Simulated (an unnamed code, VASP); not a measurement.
## AlGaHN2Cl3 (Cl-GaN-Cl chair under H-AlN-Cl chair, AC) in two plane-wave programs

Wanted: the spread between two codes on one cell, functional and k mesh. The cell is taken from a series of runs on this material, whose earlier steps may have relaxed or scaled it; both programs get it as it stands.

Main program and level: unnamed code; plane waves, with VASP 6.6.1 beside it; single point at PBE with D3(BJ).

## 1. Starting point

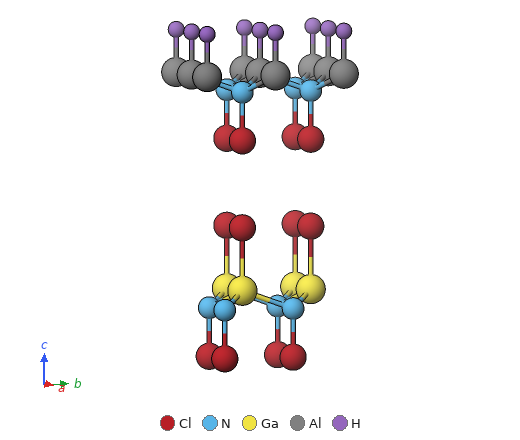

The starting structure, seen from the side, with the c axis up (chlorine red, nitrogen blue, gallium yellow, aluminium grey, hydrogen purple). 2×2×1 cells are drawn. Some periodic images of atoms are drawn too.

The cell holds 8 atoms: 3 Cl, 2 N, 1 Ga, 1 Al and 1 H. Its edges and angles: a = 3.176 Å, b = 3.176 Å, c = 54.203 Å, α = 90.0°, β = 90.0°, γ = 120.0°. Vacuum lies along c.

## 2. The unnamed code: relaxation, PBE with D3(BJ)

The unnamed code runs on its default PAW (the set named soft_2) files.

This run makes the geometry at which the two programs are then compared.

input.yaml reads:

```yaml
crystal:
  lattice:
    - [3.17625, 0.0, 0.0]
    - [-1.588125, 2.7507131888, 0.0]
    - [0.0, 0.0, 54.2033333326]
  atoms:
    - { symbol: Cl, position: [0.6666666667, 0.3333333333, 0.3929647623] }
    - { symbol: "N", position: [0.6666666667, 0.3333333333, 0.4248816186] }
    - { symbol: Ga, position: [0.3333333333, 0.6666666667, 0.4367505074] }
    - { symbol: Cl, position: [0.3333333333, 0.6666666667, 0.4780763791] }
    - { symbol: Cl, position: [0.3333333333, 0.6666666667, 0.5352684337] }
    - { symbol: "N", position: [0.3333333333, 0.6666666667, 0.56718529] }
    - { symbol: Al, position: [0.0, 0.0, 0.5789926819] }
    - { symbol: H, position: [0.0, 0.0, 0.6070352377] }
  periodic: [true, true, false]
kpoints:
  mp_grid: { grid: [12, 12, 1] }
hamiltonian:
  xc: pbe
  dispersion: d3bj
scf:
  occupations: { method: fermi_dirac, width: 0.05 }
  convergence: { dr2_threshold: 1.0e-09 }
relax:
  f_tol: 0.004
  max_steps: 90
  cell: {}
output:
  write_potential: true
  write_density: true
  volumetric_format: npy
```

Run with:

```bash
> dft run input.yaml --threads 4 --pin off --max-ram 6144MiB --backend cpu --events-out ev --progress --plain --runs-dir out
```

Numbers of over 12 decimals in the logs are rounded to 6 here.

Log:

```text
Warning: relax.cell: scf.convergence.dr2_threshold = 1e-9 eV is looser than the 1.71414854136e-10 eV advised for a relaxation that steers and ends on the stress (1e-10 eV for each atom of the cell: 8, times the square of relax.cell.stress_2d_tol = 0.05 N/m over 21.6 Å (the atoms' height at the walk's start and 5 Å past either face), 2.314e-2 GPa, over a crystal's default 0.05). What an SCF threshold leaves in a stress goes as its square root, and in the free energy as the threshold itself, and one threshold admits the most on a small cell: [figures from the program's tests cut] Set scf.convergence.dr2_threshold to 1.71414854136e-10 eV or tighter. [rest of the remark cut]
Engine: dft, aarch64-unknown-linux-gnu
Pseudopotentials: kind: paw
Pseudopotential: Cl, paw, valence charge 7, recommended cutoff 420 eV (normal), Cl.paw
Pseudopotential: N, paw, valence charge 5, recommended cutoff 420 eV (normal), N.paw
Pseudopotential: Ga, paw, valence charge 13, recommended cutoff 420 eV (normal), Ga.paw
Pseudopotential: Al, paw, valence charge 3, recommended cutoff 420 eV (normal), Al.paw
Pseudopotential: H, paw, valence charge 1, recommended cutoff 420 eV (normal), H.paw
Functional definition: PBE
  parameter kappa = 0.804
  parameter beta = 0.066725
  exchange = pbe_x(kappa = kappa, mu = beta*pi^2/3)
  correlation = pbe_c(beta = beta)
Crystal: 8 atoms, lattice volume = 473.572 Å³
Basis set: ecut = 420 eV, 9301 PW (Γ), exchange–correlation on 48×48×750 points (8 copies of the dense FFT grid, shifted against one another)
Bands: 32, of which v1, the nominal top of the filled ones, is band 24 counted from 1 (23 counted from 0)
Symmetry: 6 space group operations
Space group: P3m1 (ITA 156), of the structure as read, at distance tolerance 7.8e-5 Å
k-points: 19 of 144 (time reversal used)
Non-local potential: Cl, projectors of the file, l = 0: 2, l = 1: 2, l = 2: 2
Non-local potential: N, projectors of the file, l = 0: 2, l = 1: 2, l = 2: 1
Non-local potential: Ga, projectors of the file, l = 0: 2, l = 1: 2, l = 2: 3, l = 3: 1
Non-local potential: Al, projectors of the file, l = 0: 2, l = 1: 2, l = 2: 1
Non-local potential: H, projectors of the file, l = 0: 2, l = 1: 1
PAW form: soft (Blöchl's): semilocal exchange-correlation on the pseudo side does not see the compensation charge
PAW one-centre angular grid: Cl, 110 points (default); XC on 64 Gauss nodes
PAW one-centre angular grid: N, 110 points (default); XC on 64 Gauss nodes
PAW one-centre angular grid: Ga, 590 points (default); XC on 64 Gauss nodes
PAW one-centre angular grid: Al, 110 points (default); XC on 64 Gauss nodes
PAW one-centre angular grid: H, 110 points (default); XC on 64 Gauss nodes
Initial density: superposition of atomic densities (neutral atoms: chi_scale 0, normalization atom), corrected by the library's trained network
Initial wavefunctions: pseudopotential atomic-orbital guess
Functional: x = pbe(κ = 0.804, μ = 0.219515), c = pbe(β = 0.066725)
SCF iter   1: F=—  HF=-8345.036627 eV  |F-HF|=—  |Δ(HF+E_count)|=         —  Δρ=2.64e-3  dr2=5.57e-1  ethr=1.77e-3  ⟨swp⟩=14.4  Hψ=4823  notcnv=0  defer=9
preconditioner: auto → Resta (q_TF=auto, 1.863 Å⁻¹)  ε∞=1.7  [insulator: Δε(μ)=0.416 eV  Ē_g=13.674 eV  σ=0.050 eV  W_gap=0.96  n_scr=32 (ndim 8)  ℏωp=11.8 eV  f_vac=0.730  D(μ)=0.02/eV (n_scr^D=0)  ε∞_Penn≈1.7  vacuum switching on, ρ_ref=1.4e-2 e/Å³]
SCF iter   2: F=—  HF=-8345.600398 eV  |F-HF|=—  |Δ(HF+E_count)|=   5.64e-1  Δρ=1.85e-2  dr2=4.96e1  ethr=1.16e-3  ⟨swp⟩=4.1  Hψ=1177  notcnv=0  defer=53  recentre
preconditioner: auto → LDOS  [metal: Δε(μ)=0.063 eV  Ē_g=13.186 eV  σ=0.050 eV  W_gap=0.30  n_scr=32 (ndim 8)  ℏωp=11.8 eV  f_vac=0.731  D(μ)=3.88/eV (n_scr^D=20)  β→1.0]
SCF iter   3: F=—  HF=-8345.021291 eV  |F-HF|=—  |Δ(HF+E_count)|=   5.79e-1  Δρ=2.14e-3  dr2=4.60e-1  ethr=1.16e-3  ⟨swp⟩=4.1  Hψ=1116  notcnv=0  defer=31
SCF iter   4: F=—  HF=-8344.997876 eV  |F-HF|=—  |Δ(HF+E_count)|=   2.34e-2  Δρ=1.85e-3  dr2=3.33e-1  ethr=9.59e-4  ⟨swp⟩=1.8  Hψ=811  notcnv=0  defer=29
SCF iter   5: F=—  HF=-8344.967140 eV  |F-HF|=—  |Δ(HF+E_count)|=   3.07e-2  Δρ=1.22e-3  dr2=1.63e-1  ethr=6.94e-4  ⟨swp⟩=2.4  Hψ=740  notcnv=0  defer=38
SCF iter   6: F=—  HF=-8344.963886 eV  |F-HF|=—  |Δ(HF+E_count)|=   3.25e-3  Δρ=1.47e-3  dr2=2.67e-1  ethr=3.40e-4  ⟨swp⟩=3.3  Hψ=1119  notcnv=0  defer=55
[...]
iter 1 solved again at ethr=6.04e-7 eV; its pass at ethr=3.10e-3 eV (dr2=2.90e-4 eV) is discarded
SCF iter   1: F=—  HF=-8345.440459 eV  |F-HF|=—  |Δ(HF+E_count)|=         —  Δρ=2.34e-6  dr2=4.91e-8  ethr=6.04e-7  ⟨swp⟩=5.2  Hψ=6895  notcnv=0
eigensolver tolerance schedule: the retry pair's looser diagonalisation over-reported the residual by 5908.09 of it (diagonalisation noise at an unbounded share of the residual, at the tolerance the schedule requests for it); recorded, not acted on — ethr = c·dr2/N_el stays at c = 1.0e-1
preconditioner: auto → LDOS  [insulator: Δε(μ)=0.268 eV  Ē_g=13.242 eV  σ=0.050 eV  W_gap=0.75  n_scr=30 (ndim 8)  ℏωp=11.4 eV  f_vac=0.730  D(μ)=0.29/eV (n_scr^D=4)  ε∞_Penn≈1.7  β→1.0]
SCF iter   2: F=—  HF=-8345.440269 eV  |F-HF|=—  |Δ(HF+E_count)|=   1.90e-4  Δρ=3.63e-6  dr2=2.29e-7  ethr=1.02e-10  ⟨swp⟩=5.3  Hψ=2153  notcnv=0
SCF iter   3: F=—  HF=-8345.440269 eV  |F-HF|=—  |Δ(HF+E_count)|=   1.66e-8  Δρ=1.68e-6  dr2=1.93e-8  ethr=1.02e-10  ⟨swp⟩=2.0  Hψ=980  notcnv=0
SCF iter   4: F=—  HF=-8345.440269 eV  |F-HF|=—  |Δ(HF+E_count)|=   3.24e-9  Δρ=1.09e-6  dr2=1.07e-8  ethr=4.01e-11  ⟨swp⟩=2.9  Hψ=837  notcnv=0
SCF iter   5: F=—  HF=-8345.440269 eV  |F-HF|=—  |Δ(HF+E_count)|=   1.06e-9  Δρ=7.93e-7  dr2=5.59e-9  ethr=2.24e-11  ⟨swp⟩=1.5  Hψ=711  notcnv=0
SCF iter   6: F=—  HF=-8345.440269 eV  |F-HF|=—  |Δ(HF+E_count)|=  7.55e-10  Δρ=6.30e-7  dr2=4.06e-9  ethr=1.16e-11  ⟨swp⟩=2.5  Hψ=1060  notcnv=0
SCF iter   7: F=-8345.440269 eV  HF=-8345.440269 eV  |F-HF|=7.28e-11  |Δ(HF+E_count)|=  5.09e-10  Δρ=8.93e-8  dr2=5.55e-11  ethr=2.08e-12  ⟨swp⟩=13.3  Hψ=5254  notcnv=0
SCF 12 converged in 7 iterations: F = -8345.440269 eV  dr2 = 5.55e-11
relax step  12: F+E_penalty+E_count = -8345.44026876 eV  Δ(F+E_penalty+E_count) = -2.634e-5 eV  max|allowed force component| = 6.453e-4 eV/Å  Δτ_max = 0.0000 Å  P = +0.018 N/m  Ω = 513.436 Å³  fix = [c, alpha, beta]  reactions: c +0.000 N/m  stress off target by 1.77e-2 N/m on what of the cell is left free  SCF on the basis re-selected at this cell (its energy is not comparable with the rows above)  (7 SCF iters)
basis re-selected at this cell: Δ(F+E_penalty+E_count) = -2.634e-5 eV, ΔP = +0.000 N/m vs the last step (what re-selecting the basis moved, of the pressure what is left beyond the Pulay correction that the steps carried, after the strain that the cell walked since its last selection, with what the two solves' SCF thresholds leave and, on support functions, any second-order correction that the steps lacked; it is no m [...]
WARN: The output density's exchange-correlation potential varies sharply where the density is thin. Do not read a vacuum level from v_tot or v_xc, or from such a field of the output density. On a cell that repeats whose density bears no net charge and no dipole along the vacuum's axis use v_es (v_loc + v_h of the components); under efield.dipole_correction with no amplitude use v_es + v_field, which holds any externa [...]
SCF converged after 7 iterations
Free energy (F): -8345.440269 eV
Harris-Foulkes:  -8345.440269 eV  (|F-HF|=7.28e-11)
Internal energy: -8345.437378 eV  (E = F + TS)
E sigma→0 (E₀):  -8345.438823 eV
Entropy (-TS):   -0.002891 eV (-0.361 meV/atom)
Fermi energy:    -5.568015 eV
--- Per-component energies (eV) ---
  E_band       = -690.829478
  E_kinetic    = 893.693189
  E_local      = -213345.885444  (includes V_loc(G=0)·N_el)
  E_nonlocal   = 617.813222
  E_hartree    = 106103.779151
  E_xc         = -556.182177
  E_vxc        = -613.273465  (∫ρ·V_xc dr)
  E_paw        = -4692.486310  (= ΣΔE_a)
  E_vpaw       = -450.735252  (= ΣTr[D̂ρ^β])
  E_aug_tail   = -0.000873  (compensation charges beyond the density's cutoff)
  E_ewald      = 102635.099008
  E_disp       = -1.267142  (pairwise vdW)
  E_smearing   = -0.002891  (= −TS)
  E_closure    = 0.000000  (closes the sum)
  Σ components = -8345.440269   (vs F -8345.440269, Δ=0.00e0)
--- Forces (eV/Å), atoms counted from 1 ---
  atom   1  Cl     0.00000000    -0.00000000    -0.00005052
  atom   2  N      0.00000000     0.00000000    -0.00025709
  atom   3  Ga     0.00000000    -0.00000000     0.00050262
  atom   4  Cl    -0.00000000    -0.00000000    -0.00019560
  atom   5  Cl    -0.00000000    -0.00000000    -0.00040880
  atom   6  N     -0.00000000    -0.00000000     0.00064464
  atom   7  Al     0.00000000    -0.00000000    -0.00034608
  atom   8  H      0.00000000    -0.00000000     0.00010516
  max |Σ_I F_I| component: 5.65e-6 eV/Å
--- 2D stress c σ (N/m, compression-positive) ---
        0.017659      -0.000000      -0.000000
       -0.000000       0.017659      -0.000000
       -0.000000      -0.000000       0.000000
  P = ½ c Tr σ = 0.0177 N/m
--- Band table (eV; the first three rows and the last of 19) ---
  k-point 0: bands = [... 20 lower, -6.5772, -6.5772, -5.6512, -5.6512, -5.6280, -3.9526, -3.0732, -2.0784, ... 4 higher]
  k-point 1: bands = [... 20 lower, -6.8761, -6.6182, -5.8639, -5.6972, -5.3603, -3.7770, -2.9650, -1.8068, ... 4 higher]
  k-point 2: bands = [... 20 lower, -7.3103, -6.7310, -6.3623, -5.8189, -4.9299, -3.3147, -2.7881, -1.1861, ... 4 higher]
  k-point 18: bands = [... 20 lower, -8.6558, -8.1725, -7.7668, -6.2638, -3.8742, -2.6505, -1.1276, -0.8611, ... 4 higher]
  the weakly bound empty levels are not read free of the cell's end (no_gap_told)
--- Relaxed structure (9 steps of the walk, 8 accepted, 3 SCFs on fresh bases) ---
  F+E_penalty+E_count = -8345.44026876 eV   max|allowed force component| = 6.453e-4 eV/Å   (the final SCF, on the basis selected at the relaxed cell)
  cell:  # Å, volume = 513.4361 Å³
    - [3.307234, 0, 0]
    - [-1.653617, 2.864148, 0]
    - [0, 0, 54.2033333326]
  atoms:
    - { symbol: Cl, position: [0.666667, 0.333333, 0.391446] }
    - { symbol: N, position: [0.666667, 0.333333, 0.424532] }
    - { symbol: Ga, position: [0.333333, 0.666667, 0.436543] }
    - { symbol: Cl, position: [0.333333, 0.666667, 0.475659] }
    - { symbol: Cl, position: [0.333333, 0.666667, 0.535539] }
    - { symbol: N, position: [0.333333, 0.666667, 0.569074] }
    - { symbol: Al, position: [-1.7734840931122794e-17, -2.3129646347434486e-17, 0.579601] }
    - { symbol: H, position: [-1.6324138098788205e-17, -2.3129646347434486e-17, 0.608761] }
```

It took 2 min on 4 threads of Arm Neoverse V1, shared host; peak memory 0.97 GiB.

The column dr2 measures how far the density is from self-consistency, as an energy; F and HF (Harris–Foulkes) agree once it is small.

(Part 1 of 2 ends here.)

[Lines on the potential files, build, host, timing and source positions are cut from VASP's logs without a mark.]

[Logs are printed without paths, hosts, clocks, repeated set-up lines and the standing remarks that a program may print on its own settings, such as how far it seeks lower states.]

[Hosts, paths, dates, database ids (printed as entryN), source tags and the programs' standing remarks are cut or masked in the printed files.]
